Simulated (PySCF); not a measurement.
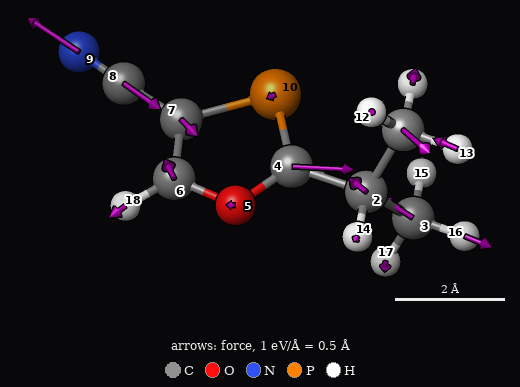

Starting geometry of C₇H₈NOP with the computed forces as purple arrows. The picture is a ball-and-stick view, seen from a free direction.

The start comes from GFN2-xTB. Its atoms were then displaced at random by about 0.01 Å.

These are results of PBE0-D3(BJ)/def2-SVP geometry optimisation, gas phase (PySCF 2.14.0, density-fitted response routines), not measurements. 

Is this structure relaxed? If not, where do the atoms go?

It isn't relaxed: the largest force vector, on the N atom, is 2.65 eV/Å. The final displacements have little in common with the starting forces (cosine between the two patterns 0.01). Over 14 geometry steps the energy falls by 26.5 kJ/mol. The atom that moves furthest after the best rigid fit is an H atom (1.30 Å). By element the largest moves are H 1.30 Å, P 1.01 Å, O 0.69 Å, C 0.66 Å, N 0.57 Å. Among the contacts that change: C–H 1.141 → 1.100 Å, C–C 1.536 → 1.495 Å, C–H 1.067 → 1.100 Å, C–O 1.324 → 1.351 Å. Among the angles between lasting bonds that change: C–C–P 126.0° → 130.6°, O–C–P 118.0° → 114.8°, H–C–H 110.9° → 108.2°. Among other motions, torsion angles change about C–C by about 50°. Cost: 4.9 min on 1 thread of Arm Neoverse V1, with other jobs on the host.
